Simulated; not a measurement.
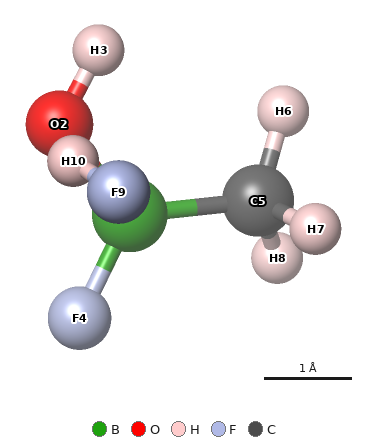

**Figure 1.** The starting structure (ball-and-stick view, seen at a tilt; atoms are numbered from 1 in the order of the input).

# CH$_{5}$BF$_{2}$O: nudged elastic band

System: CH$_{5}$BF$_{2}$O.
Method: RKS PBE/def2-SVP.

It belongs to a series of runs on one base structure; here: band between the two ends. Figures and captions count atoms from 1; the log counts them from 0 in places.

**Log**
```
Engine: dft, x86_64-unknown-linux-gnu
Functional definition: PBE
  parameter kappa = 0.804
  parameter beta = 0.06672455060314922
  exchange = pbe_x(kappa = kappa, mu = beta*pi^2/3)
  correlation = pbe_c(beta = beta)
1041 factors; their error is unknown
mean field evaluation 1: about -9251.7820 eV, gradient 7.3e1 eV
mean field evaluation 2: about -9237.4214 eV, gradient 1.1e2 eV
mean field evaluation 4: about -9261.9508 eV, gradient 5.2e0 eV
mean field evaluation 8: about -9262.0028 eV, gradient 1.3e-1 eV
mean field evaluation 16: about -9261.9621 eV, gradient 5.9e-5 eV
mean field -9261.96205336 eV, -340.3708274778 hartree, gradient 5.9e-5 eV, S^2 0.000000; 0 other end points of the search recorded, 0 dependent functions left out
the calculation of the forces begins
reference -9261.96208333 eV, -340.3708285790 hartree; 21, 21 occupied and 74, 74 virtual orbitals, 1041 factors
1041 factors; their error is unknown
mean field evaluation 32: about -9262.3340 eV, gradient 6.3e-5 eV
mean field -9262.33400116 eV, -340.3844963073 hartree, gradient 6.3e-5 eV, S^2 0.000000; 0 other end points of the search recorded, 0 dependent functions left out
[... from here on the field's lines of each further geometry are left out, up to the last ...]
NEB iter   1: max|band force component| = 8.857e1 eV/Å  barrier→ = 19.7044 eV  barrier← = 20.0763 eV  Δτ_max = 0.2000 Å  (238 SCF iters)
NEB iter   2: max|band force component| = 3.250e1 eV/Å  barrier→ = 5.9451 eV  barrier← = 6.3171 eV  Δτ_max = 0.1964 Å  (231 SCF iters)
NEB iter   3: max|band force component| = 1.750e1 eV/Å  barrier→ = 2.1887 eV  barrier← = 2.5606 eV  Δτ_max = 0.1609 Å  (215 SCF iters)
NEB iter   4: max|band force component| = 7.030e0 eV/Å  barrier→ = 0.3877 eV  barrier← = 0.7596 eV  Δτ_max = 0.1969 Å  (216 SCF iters)
NEB iter   5: max|band force component| = 2.378e0 eV/Å  barrier→ = 0.3560 eV  barrier← = 0.7279 eV  Δτ_max = 0.2000 Å  (208 SCF iters)
NEB iter   6: max|band force component| = 1.572e0 eV/Å  barrier→ = 0.2424 eV  barrier← = 0.6143 eV  Δτ_max = 0.1363 Å  (207 SCF iters)
NEB iter   7: max|band force component| = 6.320e-1 eV/Å  barrier→ = 0.3648 eV  barrier← = 0.7368 eV  Δτ_max = 0.0840 Å  (200 SCF iters)
NEB iter   8: max|band force component| = 4.706e-1 eV/Å  barrier→ = 0.3703 eV  barrier← = 0.7423 eV  CI = image 4  Δτ_max = 0.1368 Å  (191 SCF iters)
NEB iter   9: max|band force component| = 8.558e-1 eV/Å  barrier→ = 0.4473 eV  barrier← = 0.8192 eV  CI = image 4  Δτ_max = 0.0695 Å  (207 SCF iters)
NEB iter  10: max|band force component| = 2.823e-1 eV/Å  barrier→ = 0.4273 eV  barrier← = 0.7992 eV  CI = image 4  Δτ_max = 0.0358 Å  (193 SCF iters)
NEB iter  11: max|band force component| = 1.696e-1 eV/Å  barrier→ = 0.4238 eV  barrier← = 0.7957 eV  CI = image 4  Δτ_max = 0.0213 Å  (203 SCF iters)
NEB iter  12: max|band force component| = 9.199e-2 eV/Å  barrier→ = 0.4223 eV  barrier← = 0.7942 eV  CI = image 4  Δτ_max = 0.0119 Å  (179 SCF iters)
the calculation of the forces begins
reference -9262.29867639 eV, -340.3831981458 hartree; 21, 21 occupied and 74, 74 virtual orbitals, 1041 factors
1041 factors; their error is unknown
mean field evaluation 864: about -9261.5845 eV, gradient 2.4e-1 eV
mean field -9261.54016001 eV, -340.3553231829 hartree, gradient 2.5e-5 eV, S^2 0.000000; 1 other end points of the search recorded, 0 dependent functions left out
the calculation of the forces begins
reference -9261.54019010 eV, -340.3553242886 hartree; 21, 21 occupied and 74, 74 virtual orbitals, 1041 factors
NEB iter  13: max|band force component| = 2.873e-2 eV/Å  barrier→ = 0.4219 eV  barrier← = 0.7938 eV  CI = image 4  Δτ_max = 0.0000 Å  (361 SCF iters)
```

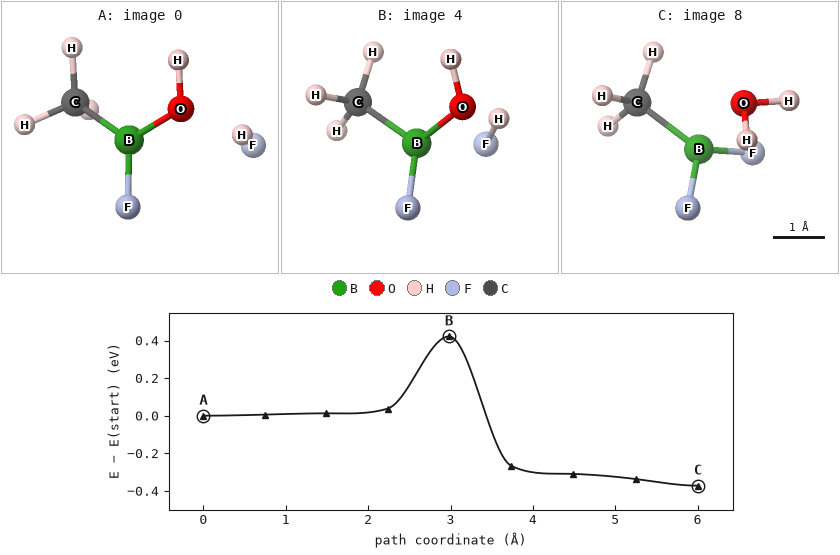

**Figure 2.** Images of the last band (counted from 0; ball-and-stick, seen at a tilt) above the energy along the path; the line is a cubic interpolation that uses the forces. The highest image is number 4, 0.422 eV above the start and 0.794 eV above the end (the climbing image); the end lies 0.372 eV below the start. The path is 6.00 Å long. The band converged in 13 iterations.

```
Total energy: -9261.54019010 eV, -340.3553242886 hartree
Atom 0 at    -0.042845     0.113109     0.081890 Å, force     0.002559     0.007399     0.014894 eV/Å
Atom 1 at    -0.071007    -0.010069     1.595735 Å, force    -0.013380     0.004004     0.025934 eV/Å
Atom 2 at    -0.986820    -0.120266     1.912642 Å, force     0.000440    -0.009979     0.001992 eV/Å
Atom 3 at     1.106538    -0.383558    -0.417522 Å, force     0.011303    -0.010244    -0.022186 eV/Å
Atom 4 at    -1.400559    -0.032387    -0.709500 Å, force    -0.000795    -0.006977    -0.017938 eV/Å
Atom 5 at    -1.694029    -1.102024    -0.769329 Å, force    -0.003903    -0.001378    -0.001141 eV/Å
Atom 6 at    -2.243698     0.528832    -0.258419 Å, force    -0.007455    -0.000035     0.001992 eV/Å
Atom 7 at    -1.281597     0.325633    -1.751930 Å, force     0.000232     0.001245     0.001769 eV/Å
Atom 8 at     0.288366     1.776441     0.380456 Å, force     0.004003     0.007733     0.006374 eV/Å
Atom 9 at     0.177251     1.226487     1.358375 Å, force     0.006996     0.008232    -0.011688 eV/Å
Dipole moment:    -0.555139    -0.012607     0.361952 e Å
this run last wrote the band of iteration 13 to [file]
```

**The last band as extended XYZ (Å, eV, eV/Å)**
```
10
Properties=species:S:1:pos:R:3:forces:R:3 image=0 energy=-9261.96205
B    -0.0795   -0.1209   -0.0311    0.0000   0.0004  -0.0053
O     0.0425   -0.2847    1.3387    0.0010  -0.0005   0.0043
H    -0.8168   -0.4938    1.7479    0.0003   0.0004  -0.0023
F     1.0757    0.1094   -0.6619   -0.0018  -0.0001   0.0016
C    -1.4337   -0.1860   -0.8212    0.0056   0.0042  -0.0027
H    -2.2725   -0.6493   -0.2651   -0.0030  -0.0005   0.0025
H    -1.7353    0.8549   -1.0705    0.0001  -0.0021  -0.0002
H    -1.3120   -0.7155   -1.7873   -0.0014  -0.0010   0.0018
F     0.1016    2.3511    1.3578   -0.0009   0.0008   0.0007
H     0.2816    1.4569    1.6152    0.0000  -0.0015  -0.0004
10
Properties=species:S:1:pos:R:3:forces:R:3 image=1 energy=-9261.95611
B    -0.0787   -0.1773   -0.0004   -0.0014  -0.0021  -0.0006
O    -0.0136   -0.2452    1.3830    0.0034   0.0005  -0.0011
H    -0.8992   -0.3527    1.7752    0.0007  -0.0030  -0.0013
F     1.1115   -0.0895   -0.5997    0.0007   0.0036  -0.0005
C    -1.4228   -0.1900   -0.8121    0.0006  -0.0003   0.0010
H    -2.1486   -0.9402   -0.4356   -0.0037   0.0037   0.0050
H    -1.9059    0.8059   -0.7067    0.0036   0.0045  -0.0048
H    -1.2610   -0.3671   -1.8922   -0.0001  -0.0062  -0.0008
F     0.1661    2.3772    1.1877   -0.0023   0.0036   0.0010
H     0.3038    1.5011    1.5231   -0.0014  -0.0043   0.0021
10
Properties=species:S:1:pos:R:3:forces:R:3 image=2 energy=-9261.94918
B    -0.1112   -0.1949    0.0397   -0.0035   0.0017  -0.0079
O    -0.0763   -0.1763    1.4256    0.0072  -0.0004   0.0158
H    -0.9739   -0.1804    1.8050   -0.0022   0.0012  -0.0071
F     1.0925   -0.2583   -0.5353   -0.0004  -0.0007  -0.0017
C    -1.4400   -0.1946   -0.7979    0.0011  -0.0005  -0.0006
H    -1.9696   -1.1656   -0.6863   -0.0013  -0.0020  -0.0001
H    -2.1385    0.5953   -0.4525   -0.0012   0.0006   0.0000
H    -1.2491   -0.0405   -1.8768   -0.0005  -0.0010  -0.0013
F     0.3313    2.3970    1.0490    0.0014  -0.0020   0.0028
H     0.3863    1.5405    1.4520   -0.0005   0.0031   0.0003
10
Properties=species:S:1:pos:R:3:forces:R:3 image=3 energy=-9261.92445
B    -0.1146   -0.1877    0.1266   -0.0190  -0.0787  -0.0077
O    -0.1002   -0.1586    1.5197   -0.0057  -0.0405   0.0030
H    -1.0049   -0.1223    1.8800   -0.0041   0.0018  -0.0102
F     1.0841   -0.3962   -0.4262   -0.0074  -0.0135  -0.0040
C    -1.4245   -0.1293   -0.7349   -0.0128  -0.0290  -0.0063
H    -1.7947   -1.1658   -0.8917   -0.0324  -0.0121  -0.0302
H    -2.2415    0.4503   -0.2612    0.0031  -0.0153   0.0013
H    -1.2292    0.2984   -1.7374    0.0111  -0.0062   0.0050
F     0.3421    2.2150    0.6490    0.0188   0.1127   0.0657
H     0.3351    1.5185    1.2986    0.0484   0.0807  -0.0164
10
Properties=species:S:1:pos:R:3:forces:R:3 image=4 energy=-9261.54016
B    -0.0428    0.1131    0.0819    0.0026   0.0074   0.0149
O    -0.0710   -0.0101    1.5957   -0.0134   0.0040   0.0259
H    -0.9868   -0.1203    1.9126    0.0004  -0.0100   0.0020
F     1.1065   -0.3836   -0.4175    0.0113  -0.0102  -0.0222
C    -1.4006   -0.0324   -0.7095   -0.0008  -0.0070  -0.0179
H    -1.6940   -1.1020   -0.7693   -0.0039  -0.0014  -0.0011
H    -2.2437    0.5288   -0.2584   -0.0075   0.0000   0.0020
H    -1.2816    0.3256   -1.7519    0.0002   0.0012   0.0018
F     0.2884    1.7764    0.3805    0.0040   0.0077   0.0064
H     0.1773    1.2265    1.3584    0.0070   0.0082  -0.0117
10
Properties=species:S:1:pos:R:3:forces:R:3 image=5 energy=-9262.22806
B     0.0237    0.3607   -0.1197    0.0228   0.0952  -0.0729
O    -0.0631    0.0210    1.6725   -0.0080   0.0201   0.0311
H    -1.0051   -0.0937    1.9082   -0.0124   0.0204   0.0022
F     1.1127   -0.3660   -0.4809    0.0037  -0.0019  -0.0158
C    -1.3972   -0.0129   -0.7260    0.0051   0.0067  -0.0108
H    -1.6154   -1.1001   -0.7183    0.0284  -0.0012   0.0235
H    -2.2438    0.5239   -0.2487    0.0029   0.0026  -0.0022
H    -1.3918    0.3043   -1.7906   -0.0361  -0.0176  -0.0163
F     0.2947    1.7192    0.0590    0.0097  -0.0277  -0.1330
H     0.1369    0.9657    1.8667   -0.0161  -0.0966   0.1943
10
Properties=species:S:1:pos:R:3:forces:R:3 image=6 energy=-9262.27136
B    -0.0232    0.4437   -0.1679   -0.0053  -0.0005   0.0018
O    -0.1643   -0.0763    1.6442   -0.0054   0.0014   0.0003
H    -1.0293    0.2667    1.9455   -0.0004   0.0075   0.0007
F     1.1045   -0.2447   -0.4925    0.0013   0.0036  -0.0002
C    -1.4183   -0.0114   -0.7706    0.0009   0.0006  -0.0024
H    -1.5763   -1.1058   -0.6948    0.0020   0.0000   0.0010
H    -2.2877    0.5057   -0.3133    0.0002  -0.0013  -0.0021
H    -1.4369    0.2449   -1.8513   -0.0004  -0.0025  -0.0007
F     0.1930    1.7843    0.0525   -0.0019   0.0021  -0.0019
H     0.4901    0.5153    2.0707    0.0091  -0.0110   0.0035
10
Properties=species:S:1:pos:R:3:forces:R:3 image=7 energy=-9262.29865
B    -0.0918    0.4854   -0.1372   -0.0065   0.0028   0.0045
O    -0.3151   -0.0728    1.6608   -0.0114   0.0026   0.0037
H    -0.8140    0.6569    2.0796    0.0179   0.0327   0.0096
F     1.0894   -0.1615   -0.3692   -0.0009   0.0072   0.0084
C    -1.4191   -0.0208   -0.8329    0.0001  -0.0010  -0.0060
H    -1.5311   -1.1212   -0.7757    0.0043  -0.0033  -0.0037
H    -2.3298    0.4479   -0.4070   -0.0038  -0.0063  -0.0070
H    -1.3920    0.2547   -1.9087    0.0019  -0.0027  -0.0039
F     0.0594    1.8294    0.1041   -0.0109   0.0042   0.0008
H     0.5955    0.0242    2.0087    0.0094  -0.0361  -0.0064
10
Properties=species:S:1:pos:R:3:forces:R:3 image=8 energy=-9262.33400
B    -0.1659    0.5405   -0.0918    0.0055   0.0038   0.0056
O    -0.4342    0.0260    1.7069    0.0055   0.0072   0.0063
H    -0.3867    0.9043    2.1393    0.0046  -0.0086  -0.0039
F     1.0656   -0.0504   -0.2476   -0.0080   0.0078  -0.0010
C    -1.4114   -0.0475   -0.8653   -0.0021   0.0003  -0.0027
H    -1.4637   -1.1526   -0.8020    0.0018   0.0005   0.0002
H    -2.3704    0.3697   -0.4985    0.0013  -0.0004  -0.0002
H    -1.3288    0.2171   -1.9411    0.0004  -0.0011  -0.0009
F    -0.0921    1.8950    0.1337    0.0003  -0.0102  -0.0031
H     0.4393   -0.3799    1.8889   -0.0092   0.0008  -0.0004
```

This output came from the following input.

**The input**
```yaml
crystal:
  periodic: [false, false, false]
  atoms:
    - { symbol: B, position_ang: [-0.079524, -0.120911, -0.031146] }
    - { symbol: O, position_ang: [0.042454, -0.284749, 1.338717] }
    - { symbol: H, position_ang: [-0.816755, -0.493755, 1.747902] }
    - { symbol: F, position_ang: [1.075717, 0.109448, -0.661924] }
    - { symbol: C, position_ang: [-1.433724, -0.185983, -0.821189] }
    - { symbol: H, position_ang: [-2.27246, -0.649315, -0.265131] }
    - { symbol: H, position_ang: [-1.735313, 0.854941, -1.070537] }
    - { symbol: H, position_ang: [-1.312049, -0.715463, -1.787314] }
    - { symbol: F, position_ang: [0.101605, 2.351093, 1.35778] }
    - { symbol: H, position_ang: [0.281648, 1.456893, 1.615239] }
basis:
  gaussian: { orbitals: def2-SVP }
hamiltonian:
  xc: pbe
neb:
  order_check: false
  images: 7
  f_tol: 0.05
  max_iterations: 60
  final_atoms:
    - { symbol: B, position_ang: [-0.16594981, 0.54052349, -0.09183408] }
    - { symbol: O, position_ang: [-0.43421379, 0.02599304, 1.70685898] }
    - { symbol: H, position_ang: [-0.38669622, 0.90434555, 2.13928483] }
    - { symbol: F, position_ang: [1.06558347, -0.05042682, -0.24757073] }
    - { symbol: C, position_ang: [-1.41141967, -0.04752535, -0.86528686] }
    - { symbol: H, position_ang: [-1.46370697, -1.1525885, -0.80203002] }
    - { symbol: H, position_ang: [-2.37036754, 0.36968811, -0.49849766] }
    - { symbol: H, position_ang: [-1.32881042, 0.21708475, -1.94111775] }
    - { symbol: F, position_ang: [-0.09213088, 1.89502711, 0.13370242] }
    - { symbol: H, position_ang: [0.43931083, -0.37992238, 1.88888786] }
  initial_path:
    images:
      - { positions_ang: [[-0.079524, -0.120911, -0.031146], [0.042454, -0.284749, 1.338717], [-0.816755, -0.493755, 1.747902], [1.075717, 0.109448, -0.661924], [-1.433724, -0.185983, -0.821189], [-2.27246, -0.649315, -0.265131], [-1.735313, 0.854941, -1.070537], [-1.312049, -0.715463, -1.787314], [0.101605, 2.351093, 1.35778], [0.281648, 1.456893, 1.615239]] }
      - { positions_ang: [[-0.05924944, -0.09023707, -0.02236796], [0.03420427, -0.20015436, 1.44483393], [-0.83650673, -0.426911, 1.83911189], [1.09220124, 0.08039704, -0.66173865], [-1.42217532, -0.14823601, -0.81316236], [-2.1887627, -0.72789617, -0.33133541], [-1.80119385, 0.85308511, -0.92960682], [-1.2818403, -0.54020054, -1.81082369], [0.09160478, 2.15141665, 1.13559181], [0.22331706, 1.37093534, 1.57189424]] }
      - { positions_ang: [[-0.03897489, -0.05956315, -0.01358993], [0.02595455, -0.11555972, 1.55095086], [-0.85625846, -0.36006699, 1.93032179], [1.10868548, 0.05134608, -0.6615533], [-1.41062664, -0.11048901, -0.80513572], [-2.10506541, -0.80647734, -0.39753981], [-1.86707471, 0.85122922, -0.78867663], [-1.25163161, -0.36493808, -1.83433337], [0.08160456, 1.9517403, 0.91340363], [0.16498612, 1.28497769, 1.52854949]] }
      - { positions_ang: [[-0.01870033, -0.02888922, -0.00481189], [0.01770482, -0.03096508, 1.65706779], [-0.87601019, -0.29322299, 2.02153168], [1.12516972, 0.02229512, -0.66136795], [-1.39907796, -0.07274202, -0.79710908], [-2.02136811, -0.88505851, -0.46374422], [-1.93295556, 0.84937334, -0.64774645], [-1.22142291, -0.18967562, -1.85784306], [0.07160434, 1.75206395, 0.69121544], [0.10665518, 1.19902003, 1.48520473]] }
      - { positions_ang: [[0.00157422, 0.00178471, 0.00396615], [0.00945509, 0.05362956, 1.76318473], [-0.89576192, -0.22637899, 2.11274157], [1.14165396, -0.00675584, -0.6611826], [-1.38752928, -0.03499503, -0.78908245], [-1.93767081, -0.96363968, -0.52994862], [-1.99883642, 0.84751745, -0.50681627], [-1.19121421, -0.01441315, -1.88135274], [0.06160412, 1.5523876, 0.46902725], [0.04832425, 1.11306237, 1.44185998]] }
      - { positions_ang: [[-0.04030679, 0.1364694, -0.01998391], [-0.10146213, 0.04672043, 1.74910329], [-0.7684955, 0.05630215, 2.11937739], [1.12263634, -0.01767359, -0.55777963], [-1.39350188, -0.03812761, -0.80813355], [-1.81917985, -1.01087688, -0.59796897], [-2.0917192, 0.72806012, -0.50473662], [-1.22561326, 0.04346132, -1.89629399], [0.02317037, 1.63804748, 0.38519604], [0.14607089, 0.73981619, 1.55361695]] }
      - { positions_ang: [[-0.0821878, 0.2711541, -0.04393396], [-0.21237935, 0.0398113, 1.73502186], [-0.64122907, 0.33898328, 2.1260132], [1.10361872, -0.02859133, -0.45437666], [-1.39947447, -0.04126019, -0.82718465], [-1.70068889, -1.05811409, -0.66598932], [-2.18460198, 0.60860278, -0.50265697], [-1.26001231, 0.1013358, -1.91123525], [-0.01526338, 1.72370736, 0.30136483], [0.24381754, 0.36657, 1.66537392]] }
      - { positions_ang: [[-0.1240688, 0.4058388, -0.06788402], [-0.32329657, 0.03290217, 1.72094042], [-0.51396265, 0.62166441, 2.13264902], [1.08460109, -0.03950908, -0.3509737], [-1.40544707, -0.04439277, -0.84623575], [-1.58219793, -1.1053513, -0.73400967], [-2.27748476, 0.48914545, -0.50057732], [-1.29441136, 0.15921027, -1.9261765], [-0.05369713, 1.80936723, 0.21753363], [0.34156418, -0.00667619, 1.77713089]] }
      - { positions_ang: [[-0.16594981, 0.54052349, -0.09183408], [-0.43421379, 0.02599304, 1.70685898], [-0.38669622, 0.90434555, 2.13928483], [1.06558347, -0.05042682, -0.24757073], [-1.41141967, -0.04752535, -0.86528686], [-1.46370697, -1.1525885, -0.80203002], [-2.37036754, 0.36968811, -0.49849766], [-1.32881042, 0.21708475, -1.94111775], [-0.09213088, 1.89502711, 0.13370242], [0.43931083, -0.37992238, 1.88888786]] }
```

Launch command:
```bash
dft run input.yaml --threads 2 --pin off --max-ram 3072MiB --backend cpu --events-out ev --progress --plain --runs-dir out
```

**Results in brief**

- outcome: converged
- highest image above the start: 0.422 eV
- highest image above the end: 0.794 eV
- hardware: 2 threads of Intel Xeon (Sapphire Rapids), 32 GiB of memory available, shared host
- wall time: 100 s (CPU time 3.2 min)
- peak memory: 0.15 GiB

**Remarks**

Whether the highest image is a saddle point, and of what order, was not checked.
